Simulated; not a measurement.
Single-point calculation of GaAs

The run: single-point calculation of GaAs (slab, 4 atoms in the cell). Method and program: DFT, PBE, all-electron LAPW, scalar-relativistic.

It belongs to a series of runs on one base structure; here: no images along the normal, LAPW.

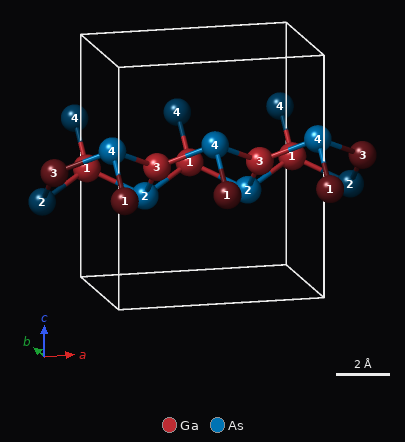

Fig. 1: The structure (ball-and-stick view of the 2 × 1 repeat of the cell, with the vacuum cut short, seen slightly off an axis; neighbours outside the cell are drawn fainter; atoms are numbered from 1 in the order of the input).

### Input file
```yaml
crystal:
  lattice:
    - [4.0620561046, 0.0, 0.0]
    - [0.0, 5.7446148342, 0.0]
    - [0.0, 0.0, 18.031]
  atoms:
    - { symbol: Ga, position: [0.0, 0.837799009, 0.4839324586] }
    - { symbol: As, position: [0.5, 0.6621985434, 0.4299941212] }
    - { symbol: Ga, position: [0.5, 0.3378020738, 0.5160683912] }
    - { symbol: As, position: [0.0, 0.1622003738, 0.570005029] }
  periodic: [true, true, false]
kpoints:
  mp_grid: { grid: [8, 5, 1] }
scf:
  occupations: { method: fermi_dirac, width: 0.02 }
hamiltonian:
  xc: pbe
  pseudopotentials: { kind: all_electron, lapw: { basis_error: 0.001 } }
output:
  forces: true
  stress: true
  eigenvalues: true
```

Hardware: 1 thread of Arm Neoverse V2, 24 GiB of memory available, shared host.

Command:
```bash
dft run input.yaml --threads 1 --pin off --max-ram 3584MiB --backend cpu --events-out ev --progress --plain --runs-dir out
```

### Output
```
Warning: crystal.periodic: the lattice vector that does not repeat stood 0.000° off the slab's normal, 18.031 Å along it as the deck builds it. The run solves the slab on a vector along the normal, 28.849 Å long, with every atom where it was (on the deck's vector they left 15.51 Å outside them, and the widest stretch free of ions among them is 0.97 Å). A fractional position that the run reports is one of the run's cell, which starts as this one, and not of the deck's: it goes into a deck with that cell's vectors. The slab on that cell runs as it stands in a deck that lists each atom with its symbol and moment, types crystal.periodic and leaves out crystal.checkpoint, crystal.saddle_side, crystal.structure_sha256, crystal.space_group, crystal.setting, crystal.reduce_to_primitive, crystal.supercell, crystal.defects and each atom's wyckoff. Where those keys changed the vectors of the plane, lay the indices of each lattice_plane and lattice_line anew on these rows. Along the normal they count this vector already. An outside_sphere can name other atoms there (type this run's as sites). In the order of the run's atom list the slab is: crystal.lattice: [[4.0620561046, 0.0, 0.0], [0.0, 5.7446148342, 0.0], [0.0, 0.0, 28.8490733570836]]; position: [0.0, 0.8377990089999999, 0.3024633080242098]; position: [0.5, 0.6621985433999998, 0.26875123174288973]; position: [0.5, 0.3378020738, 0.3225486325522616]; position: [0.0, 0.1622003738, 0.35625964656419024];
Warning: the atoms were moved onto the symmetric positions of the space group found under crystal.symmetry.tolerance 1.0e-5 (fractional; no operation is sought that the atoms, as they stand in a round, miss by more than twice it, and no atom is moved by as much as it), and the run uses the moved positions. Before a round's move an operation carried an atom to 2.33e-5 Å from where it should land, the largest such distance. Atom 0 (counting from 0) moved farthest, by 1.72e-4 Å; the longest move in fractions of the cell, of whichever atom, is 0.61 of the tolerance, in 1 round. To run the atoms as typed, lower crystal.symmetry.tolerance until the operations that they miss are no longer found, or set crystal.symmetry.detect: false (a key that needs symmetry detection or time reversal refuses this as the deck is read). The cell that the run holds for the slab and the positions used, fractions of it, in the order of the run's atom list, to be typed as slab_cell_height_set says: crystal.lattice: [[4.0620561046, 0.0, 0.0], [0.0, 5.7446148342, 0.0], [0.0, 0.0, 28.8490733570836]]; position: [0.0, 0.8378005413999999, 0.3024573377359741]; position: [0.5, 0.6621994586, 0.2687457925893498]; position: [0.5, 0.3378005414, 0.3225426622640259]; position: [0.0, 0.16219945859999993, 0.3562542074106502];
crystal.periodic: the lattice vector that does not repeat stood 0.000° off the slab's normal, 18.031 Å along it as the deck builds it. The run solves the slab on a vector along the normal, 28.849 Å long, with every atom where it was (on the deck's vector they left 15.51 Å outside them, and the widest stretch free of ions among them is 0.97 Å). A fractional position that the run reports is one of the run's cell, which starts as this one, and not of the deck's: it goes into a deck with that cell's vectors. The slab on that cell runs as it stands in a deck that lists each atom with its symbol and moment, types crystal.periodic and leaves out crystal.checkpoint, crystal.saddle_side, crystal.structure_sha256, crystal.space_group, crystal.setting, crystal.reduce_to_primitive, crystal.supercell, crystal.defects and each atom's wyckoff. Where those keys changed the vectors of the plane, lay the indices of each lattice_plane and lattice_line anew on these rows. Along the normal they count this vector already. An outside_sphere can name other atoms there (type this run's as sites). In the order of the run's atom list the slab is: crystal.lattice: [[4.0620561046, 0.0, 0.0], [0.0, 5.7446148342, 0.0], [0.0, 0.0, 28.8490733570836]]; position: [0.0, 0.8377990089999999, 0.3024633080242098]; position: [0.5, 0.6621985433999998, 0.26875123174288973]; position: [0.5, 0.3378020738, 0.3225486325522616]; position: [0.0, 0.1622003738, 0.35625964656419024];
LAPW: plane waves up to 9.214 Å⁻¹, error target 1.0e-3 eV per atom; small_component_spin mean_spin; Ga in spheres of 1.222 Å, 21 of its electrons in bands, Dirac shells []; As in spheres of 1.203 Å, 23 of its electrons in bands, Dirac shells [] (how accurate: hamiltonian.pseudopotentials.lapw.basis_error, Limitations)
Engine: dft, aarch64-unknown-linux-gnu
Pseudopotentials: kind: all_electron
Pseudopotential: Ga, LAPW, valence charge 21, lapw/all_electron/scalar/gaussian/Ga, Koelling and Harmon's equation, gaussian nucleus
Pseudopotential: As, LAPW, valence charge 23, lapw/all_electron/scalar/gaussian/As, Koelling and Harmon's equation, gaussian nucleus
Functional definition: PBE
  parameter kappa = 0.804
  parameter beta = 0.06672455060314922
  exchange = pbe_x(kappa = kappa, mu = beta*pi^2/3)
  correlation = pbe_c(beta = beta)
name one with --spill-dir DIR, on a local disk that has 138.2 MiB free on top of a fifth of its size, which is kept free (a 1 TiB disk: 204.94 GiB free)
with nothing else changed it takes a maximum of at least 3.58 GiB, with nothing to spare, and 3.94 GiB leaves up to a tenth: --max-ram 3.94GiB where that set the maximum, else more of the term that did, and with no share typed, where 3.94 GiB is over 0.88 of the host's memory or its container's limit, a share of 0.88 or more that holds the maximum too (--max-ram-frac F), where one does; The budget is ten elevenths of this run's memory maximum, which was set by `override`, `--max-ram`. Only more of that lifts it, as far as the next of its terms, where there is one: `probe`, the memory found free on the host or within its container's limit (plus what this process already holds); `hard-limit-fraction`, `--max-ram-frac`'s share of the host's memory or its container's limit, at most the whole. Or run on fewer --threads (every phase holds memory for each worker), or reduce the deck (k-points, bands, cutoff, basis.xc_grid; a resume cannot: its deck is fixed); --dry-run prints the memory plan (there is none under scf.eigensolver.kind: dense, nor of a phonons: deck that is refused for the q-mesh of its integrals; under relax.cell it leaves out what runs after the relaxation; the manual's page Python interface lists what else it leaves out, under The engine at run.memory_plan())
```

### Outcome

| quantity | value |
| --- | --- |
| outcome | refused by the program |

### Diagnosis

The program refused the input: “memory limit exceeded: the `scf loop` phase needs 3.58 GiB against the run's memory maximum of 3.50 GiB; largest carriers: full-potential basis 2.68 GiB, unmodelled-tail allowance 0.28 GiB, full-potential band sums 0.23 GiB, wavefunctions 0.11 GiB, density mixer 0.11 GiB …”

Time and hardware: the run behind this (4 atoms in its input) lasted 0.57 s of wall time on one thread of Arm Neoverse V2. The machine was shared with other jobs. The program was a development build.
